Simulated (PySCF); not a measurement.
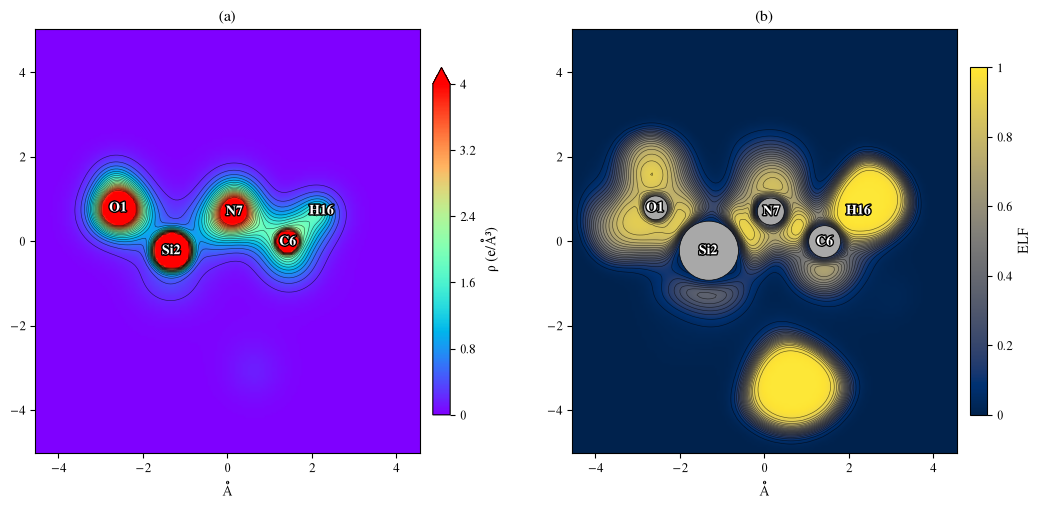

Figure. C3H11NOSi2. (a) electron density; (b) electron localisation function on the plane of atoms Si2, N7 and C6. Grey discs cover the atomic cores in the ELF map.

Geometry: GFN2-xTB, coordinate held.

Level of theory: PySCF 2.14.0, BHandHLYP/pcSseg-1, SCF density, gas phase, non-relativistic.

```tsv
atom	x (Å)	y (Å)	z (Å)
O	2.8602	0.7491	-0.3902
Si	1.4259	0.4863	0.3352
C	1.0391	-1.3528	0.1548
Si	-0.8171	-1.6200	0.3925
C	-1.6932	-0.2170	-0.5458
C	-1.1966	1.1668	-0.1366
N	0.1967	1.3646	-0.5209
H	3.1700	1.6305	-0.5724
H	1.5331	0.8709	1.7546
H	1.6165	-1.9369	0.8664
H	1.3390	-1.6874	-0.8360
H	-1.1788	-1.5314	1.8165
H	-1.2613	-2.9190	-0.1325
H	-1.5358	-0.3275	-1.6190
H	-2.7703	-0.2569	-0.3786
H	-1.7965	1.9291	-0.6484
H	-1.3442	1.3026	0.9452
H	0.3800	2.3604	-0.5010
```

Question: Describe what can be read from this map.

Answer:
- Atoms in the plane: O, Si, C, N and H.
- C–N (1.46 Å): ρ is about 1.9 e/Å³ halfway; the ELF peaks at about 0.95 between the atoms: a shared electron pair.
- Si–O (1.63 Å): ρ at the midpoint is about 1.2 e/Å³; the ELF peaks at about 0.90 between the atoms: a shared but strongly polarised pair.
- Si–N (1.74 Å): ρ at the midpoint is about 1.1 e/Å³; the ELF peaks at about 0.95 between the atoms; a shared but strongly polarised pair.
- The ELF also peaks beside O1, away from the bonds: lone-pair regions.

Cost: the BHandHLYP/pcSseg-1 NMR shielding run behind this (18 atoms in its input) needed 27 s (wall time) on one thread of Arm Neoverse V2, with a peak memory of 0.84 GiB. The host was shared with other jobs, which can slow a run.
